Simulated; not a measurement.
# Molecular dynamics of Si2H4Cl2O (part 1 of 3)

System: Si2H4Cl2O.
Method: RKS PBE-D4/STO-3G.

It belongs to a series of runs on one base structure; here: dynamics from the last frame of an earlier run. Figures and captions count atoms from 1; the log counts them from 0 in places.

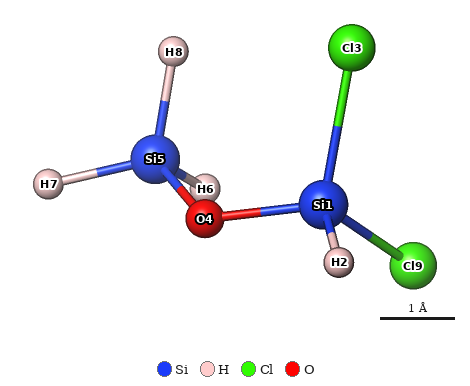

*The starting structure (ball-and-stick view, seen at a tilt; atoms are numbered from 1 in the order of the input).*

Bond lengths as drawn: Cl–Si 2.10 to 2.17 Å, H–Si 1.39 to 1.49 Å and O–Si 1.67 to 1.71 Å.

**Key numbers**

- outcome: finished
- mean temperature over the second half: 1317 K
- trajectory: 150 steps, 37.5 fs
- ensemble: nvt_langevin
- temperature in the input: 2000.0 K
- time step: 0.25 fs
- potential energy (last step): −42410.2530 eV
- mean-field energy (last step): −42409.9648 eV
- largest force (length of the vector) (last step): 4.714 eV/Å
- hardware: 1 thread of Intel Xeon @ 2.50GHz (Skylake/Cascade Lake), 32 GiB of memory available, shared host
- wall time: 6.3 min
- peak memory: 0.12 GiB

So short a trajectory is not equilibrated. The logged temperature at the start can lie below the typed one, since it is counted over all degrees of freedom. The temperature stays far from the 2000 K of the thermostat over the second half: the run isn't equilibrated.

**Input**
```yaml
crystal:
  periodic: [false, false, false]
  atoms:
    - { symbol: Si, position_ang: [-0.12831, -0.101987, 0.195685] }
    - { symbol: H, position_ang: [0.601662, -0.004344, 1.411585] }
    - { symbol: Cl, position_ang: [1.068214, -0.02802, -1.617126] }
    - { symbol: O, position_ang: [-1.167217, 1.20213, 0.1755] }
    - { symbol: Si, position_ang: [-2.221555, 1.471033, -1.143979] }
    - { symbol: H, position_ang: [-3.069069, 0.372512, -1.280363] }
    - { symbol: H, position_ang: [-2.953947, 2.737369, -0.869377] }
    - { symbol: H, position_ang: [-1.447291, 1.522468, -2.411565] }
    - { symbol: Cl, position_ang: [-1.220566, -1.891543, 0.297102] }
basis:
  gaussian: { orbitals: STO-3G }
hamiltonian:
  xc: pbe
  dispersion: d4
md:
  timestep: 0.25
  n_steps: 150
  ensemble: nvt_langevin
  temperature: 2000.0
  initial_velocities: maxwell_boltzmann
  seed: 240413
  friction: 0.001
```

Command:
```bash
dft run input.yaml --threads 1 --pin off --max-ram 2048MiB --backend cpu --events-out ev --progress --plain --runs-dir out
```

**The program's output**
```
Engine: dft, x86_64-unknown-linux-gnu
Functional definition: PBE
  parameter kappa = 0.804
  parameter beta = 0.06672455060314922
  exchange = pbe_x(kappa = kappa, mu = beta*pi^2/3)
  correlation = pbe_c(beta = beta)
582 factors; integrals over basis functions are off by at most 1.0e-5 eV
mean field evaluation 1: about -42404.9126 eV, gradient 3.8e1 eV
mean field evaluation 2: about -42396.1942 eV, gradient 7.1e1 eV
mean field evaluation 4: about -42410.4470 eV, gradient 5.3e0 eV
mean field evaluation 8: about -42410.5040 eV, gradient 3.1e-2 eV
mean field -42410.50396825 eV, -1558.5572739612 hartree, gradient 5.2e-5 eV, S^2 0.000000; 0 other end points of the search recorded, 0 dependent functions left out
the calculation of the forces begins
reference -42410.50399049 eV, -1558.5572747785 hartree; 37, 37 occupied and 8, 8 virtual orbitals, 582 factors
md step     0: t =     0.00 fs  T =  1777.8 K  F+E_penalty+E_count = -42410.79544882 eV  E_kin = 2.068160 eV  (22 SCF iters)
these checks for a lower state are left out or cut short: starts, cluster_reference, orbital_swaps, neighbouring_geometries, increment
582 factors; integrals over basis functions are off by at most 1.0e-5 eV
mean field evaluation 16: about -42410.5393 eV, gradient 8.2e-4 eV
mean field -42410.50559181 eV, -1558.5573336258 hartree, gradient 6.4e-5 eV, S^2 0.000000; 0 other end points of the search recorded, 0 dependent functions left out
the calculation of the forces begins
reference -42410.50561406 eV, -1558.5573344436 hartree; 37, 37 occupied and 8, 8 virtual orbitals, 582 factors
md step     1: t =     0.25 fs  T =  1791.5 K  F+E_penalty+E_count = -42410.79713530 eV  E_kin = 2.084137 eV  (23 SCF iters, 3 dispersion substeps)
[... from here on the SCF iterations and repeated set-up lines of each step are left out, up to the last step ...]
md step     2: t =     0.50 fs  T =  1774.9 K  F+E_penalty+E_count = -42410.78926413 eV  E_kin = 2.064843 eV  (22 SCF iters, 3 dispersion substeps)
md step     3: t =     0.75 fs  T =  1732.8 K  F+E_penalty+E_count = -42410.77230831 eV  E_kin = 2.015824 eV  (22 SCF iters, 3 dispersion substeps)
md step     4: t =     1.00 fs  T =  1740.7 K  F+E_penalty+E_count = -42410.74735373 eV  E_kin = 2.025023 eV  (22 SCF iters, 3 dispersion substeps)
md step     5: t =     1.25 fs  T =  1707.4 K  F+E_penalty+E_count = -42410.71610713 eV  E_kin = 1.986309 eV  (22 SCF iters, 3 dispersion substeps)
md step     6: t =     1.50 fs  T =  1680.7 K  F+E_penalty+E_count = -42410.68031314 eV  E_kin = 1.955172 eV  (22 SCF iters, 3 dispersion substeps)
md step     7: t =     1.75 fs  T =  1630.6 K  F+E_penalty+E_count = -42410.64099120 eV  E_kin = 1.896954 eV  (22 SCF iters, 3 dispersion substeps)
md step     8: t =     2.00 fs  T =  1602.2 K  F+E_penalty+E_count = -42410.59928235 eV  E_kin = 1.863954 eV  (22 SCF iters, 3 dispersion substeps)
md step     9: t =     2.25 fs  T =  1549.2 K  F+E_penalty+E_count = -42410.55647365 eV  E_kin = 1.802287 eV  (23 SCF iters, 3 dispersion substeps)
md step    10: t =     2.50 fs  T =  1511.7 K  F+E_penalty+E_count = -42410.51306633 eV  E_kin = 1.758604 eV  (23 SCF iters, 3 dispersion substeps)
md step    11: t =     2.75 fs  T =  1466.4 K  F+E_penalty+E_count = -42410.47061266 eV  E_kin = 1.705871 eV  (23 SCF iters, 3 dispersion substeps)
md step    12: t =     3.00 fs  T =  1429.9 K  F+E_penalty+E_count = -42410.42988286 eV  E_kin = 1.663506 eV  (23 SCF iters, 3 dispersion substeps)
md step    13: t =     3.25 fs  T =  1381.0 K  F+E_penalty+E_count = -42410.39078699 eV  E_kin = 1.606570 eV  (22 SCF iters, 3 dispersion substeps)
md step    14: t =     3.50 fs  T =  1345.9 K  F+E_penalty+E_count = -42410.35339038 eV  E_kin = 1.565730 eV  (23 SCF iters, 3 dispersion substeps)
md step    15: t =     3.75 fs  T =  1308.0 K  F+E_penalty+E_count = -42410.31704938 eV  E_kin = 1.521667 eV  (23 SCF iters, 3 dispersion substeps)
md step    16: t =     4.00 fs  T =  1289.4 K  F+E_penalty+E_count = -42410.28169412 eV  E_kin = 1.499957 eV  (23 SCF iters, 3 dispersion substeps)
md step    17: t =     4.25 fs  T =  1262.9 K  F+E_penalty+E_count = -42410.24742939 eV  E_kin = 1.469190 eV  (23 SCF iters, 3 dispersion substeps)
md step    18: t =     4.50 fs  T =  1251.9 K  F+E_penalty+E_count = -42410.21440561 eV  E_kin = 1.456380 eV  (23 SCF iters, 3 dispersion substeps)
md step    19: t =     4.75 fs  T =  1218.0 K  F+E_penalty+E_count = -42410.18249150 eV  E_kin = 1.416958 eV  (24 SCF iters, 3 dispersion substeps)
md step    20: t =     5.00 fs  T =  1199.8 K  F+E_penalty+E_count = -42410.15197470 eV  E_kin = 1.395743 eV  (20 SCF iters, 3 dispersion substeps)
md step    21: t =     5.25 fs  T =  1182.5 K  F+E_penalty+E_count = -42410.12369642 eV  E_kin = 1.375678 eV  (20 SCF iters, 3 dispersion substeps)
md step    22: t =     5.50 fs  T =  1152.6 K  F+E_penalty+E_count = -42410.09835530 eV  E_kin = 1.340832 eV  (20 SCF iters, 3 dispersion substeps)
md step    23: t =     5.75 fs  T =  1116.6 K  F+E_penalty+E_count = -42410.07667907 eV  E_kin = 1.298951 eV  (20 SCF iters, 3 dispersion substeps)
md step    24: t =     6.00 fs  T =  1106.1 K  F+E_penalty+E_count = -42410.05820692 eV  E_kin = 1.286789 eV  (20 SCF iters, 3 dispersion substeps)
md step    25: t =     6.25 fs  T =  1084.5 K  F+E_penalty+E_count = -42410.04283260 eV  E_kin = 1.261618 eV  (20 SCF iters, 3 dispersion substeps)
md step    26: t =     6.50 fs  T =  1084.3 K  F+E_penalty+E_count = -42410.03059190 eV  E_kin = 1.261384 eV  (20 SCF iters, 3 dispersion substeps)
md step    27: t =     6.75 fs  T =  1048.0 K  F+E_penalty+E_count = -42410.02124734 eV  E_kin = 1.219206 eV  (20 SCF iters, 3 dispersion substeps)
md step    28: t =     7.00 fs  T =  1033.2 K  F+E_penalty+E_count = -42410.01582328 eV  E_kin = 1.201921 eV  (20 SCF iters, 3 dispersion substeps)
md step    29: t =     7.25 fs  T =  1052.3 K  F+E_penalty+E_count = -42410.01523629 eV  E_kin = 1.224180 eV  (20 SCF iters, 3 dispersion substeps)
md step    30: t =     7.50 fs  T =  1052.4 K  F+E_penalty+E_count = -42410.01861558 eV  E_kin = 1.224339 eV  (20 SCF iters, 3 dispersion substeps)
md step    31: t =     7.75 fs  T =  1074.7 K  F+E_penalty+E_count = -42410.02494468 eV  E_kin = 1.250244 eV  (20 SCF iters, 3 dispersion substeps)
md step    32: t =     8.00 fs  T =  1060.1 K  F+E_penalty+E_count = -42410.03307859 eV  E_kin = 1.233250 eV  (23 SCF iters, 3 dispersion substeps)
md step    33: t =     8.25 fs  T =  1064.8 K  F+E_penalty+E_count = -42410.04139038 eV  E_kin = 1.238762 eV  (23 SCF iters, 3 dispersion substeps)
md step    34: t =     8.50 fs  T =  1068.0 K  F+E_penalty+E_count = -42410.04882534 eV  E_kin = 1.242393 eV  (23 SCF iters, 3 dispersion substeps)
md step    35: t =     8.75 fs  T =  1072.6 K  F+E_penalty+E_count = -42410.05439258 eV  E_kin = 1.247776 eV  (23 SCF iters, 3 dispersion substeps)
md step    36: t =     9.00 fs  T =  1081.4 K  F+E_penalty+E_count = -42410.05742454 eV  E_kin = 1.258078 eV  (23 SCF iters, 3 dispersion substeps)
md step    37: t =     9.25 fs  T =  1057.3 K  F+E_penalty+E_count = -42410.05733887 eV  E_kin = 1.230050 eV  (23 SCF iters, 3 dispersion substeps)
md step    38: t =     9.50 fs  T =  1058.7 K  F+E_penalty+E_count = -42410.05425945 eV  E_kin = 1.231589 eV  (23 SCF iters, 3 dispersion substeps)
md step    39: t =     9.75 fs  T =  1045.5 K  F+E_penalty+E_count = -42410.04836379 eV  E_kin = 1.216235 eV  (23 SCF iters, 3 dispersion substeps)
md step    40: t =    10.00 fs  T =  1033.9 K  F+E_penalty+E_count = -42410.04016807 eV  E_kin = 1.202779 eV  (23 SCF iters, 3 dispersion substeps)
md step    41: t =    10.25 fs  T =  1029.8 K  F+E_penalty+E_count = -42410.03050821 eV  E_kin = 1.197986 eV  (22 SCF iters, 3 dispersion substeps)
md step    42: t =    10.50 fs  T =  1022.0 K  F+E_penalty+E_count = -42410.02035675 eV  E_kin = 1.188906 eV  (23 SCF iters, 3 dispersion substeps)
md step    43: t =    10.75 fs  T =  1017.1 K  F+E_penalty+E_count = -42410.01119809 eV  E_kin = 1.183263 eV  (20 SCF iters, 3 dispersion substeps)
md step    44: t =    11.00 fs  T =  1004.6 K  F+E_penalty+E_count = -42410.00589819 eV  E_kin = 1.168663 eV  (20 SCF iters, 3 dispersion substeps)
md step    45: t =    11.25 fs  T =  1003.4 K  F+E_penalty+E_count = -42410.00688257 eV  E_kin = 1.167328 eV  (20 SCF iters, 3 dispersion substeps)
md step    46: t =    11.50 fs  T =   997.8 K  F+E_penalty+E_count = -42410.01495213 eV  E_kin = 1.160729 eV  (20 SCF iters, 3 dispersion substeps)
md step    47: t =    11.75 fs  T =  1025.6 K  F+E_penalty+E_count = -42410.03140228 eV  E_kin = 1.193104 eV  (20 SCF iters, 3 dispersion substeps)
md step    48: t =    12.00 fs  T =  1066.6 K  F+E_penalty+E_count = -42410.05748254 eV  E_kin = 1.240846 eV  (20 SCF iters, 3 dispersion substeps)
md step    49: t =    12.25 fs  T =  1093.5 K  F+E_penalty+E_count = -42410.09186485 eV  E_kin = 1.272164 eV  (22 SCF iters, 3 dispersion substeps)
md step    50: t =    12.50 fs  T =  1162.8 K  F+E_penalty+E_count = -42410.13193574 eV  E_kin = 1.352780 eV  (22 SCF iters, 3 dispersion substeps)
md step    51: t =    12.75 fs  T =  1205.3 K  F+E_penalty+E_count = -42410.17558014 eV  E_kin = 1.402202 eV  (21 SCF iters, 3 dispersion substeps)
md step    52: t =    13.00 fs  T =  1240.8 K  F+E_penalty+E_count = -42410.22016330 eV  E_kin = 1.443451 eV  (22 SCF iters, 3 dispersion substeps)
md step    53: t =    13.25 fs  T =  1277.6 K  F+E_penalty+E_count = -42410.26371481 eV  E_kin = 1.486253 eV  (22 SCF iters, 3 dispersion substeps)
md step    54: t =    13.50 fs  T =  1309.3 K  F+E_penalty+E_count = -42410.30497382 eV  E_kin = 1.523130 eV  (22 SCF iters, 3 dispersion substeps)
md step    55: t =    13.75 fs  T =  1316.5 K  F+E_penalty+E_count = -42410.34238325 eV  E_kin = 1.531483 eV  (22 SCF iters, 3 dispersion substeps)
md step    56: t =    14.00 fs  T =  1364.2 K  F+E_penalty+E_count = -42410.37536305 eV  E_kin = 1.586987 eV  (22 SCF iters, 3 dispersion substeps)
md step    57: t =    14.25 fs  T =  1384.0 K  F+E_penalty+E_count = -42410.40347965 eV  E_kin = 1.610055 eV  (22 SCF iters, 3 dispersion substeps)
md step    58: t =    14.50 fs  T =  1413.2 K  F+E_penalty+E_count = -42410.42650395 eV  E_kin = 1.644001 eV  (22 SCF iters, 3 dispersion substeps)
md step    59: t =    14.75 fs  T =  1425.2 K  F+E_penalty+E_count = -42410.44520720 eV  E_kin = 1.657942 eV  (22 SCF iters, 3 dispersion substeps)
md step    60: t =    15.00 fs  T =  1423.4 K  F+E_penalty+E_count = -42410.46080151 eV  E_kin = 1.655938 eV  (22 SCF iters, 3 dispersion substeps)
md step    61: t =    15.25 fs  T =  1413.0 K  F+E_penalty+E_count = -42410.47423806 eV  E_kin = 1.643857 eV  (22 SCF iters, 3 dispersion substeps)
md step    62: t =    15.50 fs  T =  1428.0 K  F+E_penalty+E_count = -42410.48555319 eV  E_kin = 1.661273 eV  (22 SCF iters, 3 dispersion substeps)
md step    63: t =    15.75 fs  T =  1447.5 K  F+E_penalty+E_count = -42410.49512274 eV  E_kin = 1.683971 eV  (21 SCF iters, 3 dispersion substeps)
md step    64: t =    16.00 fs  T =  1452.0 K  F+E_penalty+E_count = -42410.50343104 eV  E_kin = 1.689131 eV  (23 SCF iters, 3 dispersion substeps)
md step    65: t =    16.25 fs  T =  1451.6 K  F+E_penalty+E_count = -42410.51013211 eV  E_kin = 1.688664 eV  (22 SCF iters, 3 dispersion substeps)
md step    66: t =    16.50 fs  T =  1440.7 K  F+E_penalty+E_count = -42410.51492942 eV  E_kin = 1.676028 eV  (21 SCF iters, 3 dispersion substeps)
md step    67: t =    16.75 fs  T =  1448.5 K  F+E_penalty+E_count = -42410.51843814 eV  E_kin = 1.685054 eV  (22 SCF iters, 3 dispersion substeps)
md step    68: t =    17.00 fs  T =  1467.8 K  F+E_penalty+E_count = -42410.52018893 eV  E_kin = 1.707564 eV  (23 SCF iters, 3 dispersion substeps)
md step    69: t =    17.25 fs  T =  1478.8 K  F+E_penalty+E_count = -42410.51962004 eV  E_kin = 1.720289 eV  (23 SCF iters, 3 dispersion substeps)
md step    70: t =    17.50 fs  T =  1488.7 K  F+E_penalty+E_count = -42410.51741669 eV  E_kin = 1.731885 eV  (23 SCF iters, 3 dispersion substeps)
md step    71: t =    17.75 fs  T =  1497.4 K  F+E_penalty+E_count = -42410.51348745 eV  E_kin = 1.742011 eV  (23 SCF iters, 3 dispersion substeps)
md step    72: t =    18.00 fs  T =  1487.7 K  F+E_penalty+E_count = -42410.50739544 eV  E_kin = 1.730754 eV  (23 SCF iters, 3 dispersion substeps)
md step    73: t =    18.25 fs  T =  1504.2 K  F+E_penalty+E_count = -42410.49996073 eV  E_kin = 1.749915 eV  (23 SCF iters, 3 dispersion substeps)
md step    74: t =    18.50 fs  T =  1488.2 K  F+E_penalty+E_count = -42410.49234705 eV  E_kin = 1.731312 eV  (23 SCF iters, 3 dispersion substeps)
md step    75: t =    18.75 fs  T =  1468.4 K  F+E_penalty+E_count = -42410.48542609 eV  E_kin = 1.708200 eV  (22 SCF iters, 3 dispersion substeps)
md step    76: t =    19.00 fs  T =  1456.1 K  F+E_penalty+E_count = -42410.47932098 eV  E_kin = 1.693939 eV  (23 SCF iters, 3 dispersion substeps)
md step    77: t =    19.25 fs  T =  1444.4 K  F+E_penalty+E_count = -42410.47401044 eV  E_kin = 1.680314 eV  (23 SCF iters, 3 dispersion substeps)
md step    78: t =    19.50 fs  T =  1454.4 K  F+E_penalty+E_count = -42410.47015706 eV  E_kin = 1.691917 eV  (23 SCF iters, 3 dispersion substeps)
md step    79: t =    19.75 fs  T =  1472.6 K  F+E_penalty+E_count = -42410.46823181 eV  E_kin = 1.713159 eV  (23 SCF iters, 3 dispersion substeps)
md step    80: t =    20.00 fs  T =  1488.0 K  F+E_penalty+E_count = -42410.46851242 eV  E_kin = 1.731088 eV  (23 SCF iters, 3 dispersion substeps)
md step    81: t =    20.25 fs  T =  1474.4 K  F+E_penalty+E_count = -42410.47098512 eV  E_kin = 1.715281 eV  (23 SCF iters, 3 dispersion substeps)
md step    82: t =    20.50 fs  T =  1480.8 K  F+E_penalty+E_count = -42410.47471888 eV  E_kin = 1.722712 eV  (23 SCF iters, 3 dispersion substeps)
md step    83: t =    20.75 fs  T =  1467.8 K  F+E_penalty+E_count = -42410.47898386 eV  E_kin = 1.707556 eV  (23 SCF iters, 3 dispersion substeps)
md step    84: t =    21.00 fs  T =  1481.2 K  F+E_penalty+E_count = -42410.48345246 eV  E_kin = 1.723096 eV  (23 SCF iters, 3 dispersion substeps)
md step    85: t =    21.25 fs  T =  1481.9 K  F+E_penalty+E_count = -42410.48741648 eV  E_kin = 1.724003 eV  (23 SCF iters, 3 dispersion substeps)
md step    86: t =    21.50 fs  T =  1488.0 K  F+E_penalty+E_count = -42410.49034357 eV  E_kin = 1.731057 eV  (23 SCF iters, 3 dispersion substeps)
md step    87: t =    21.75 fs  T =  1515.9 K  F+E_penalty+E_count = -42410.49131546 eV  E_kin = 1.763494 eV  (23 SCF iters, 3 dispersion substeps)
```
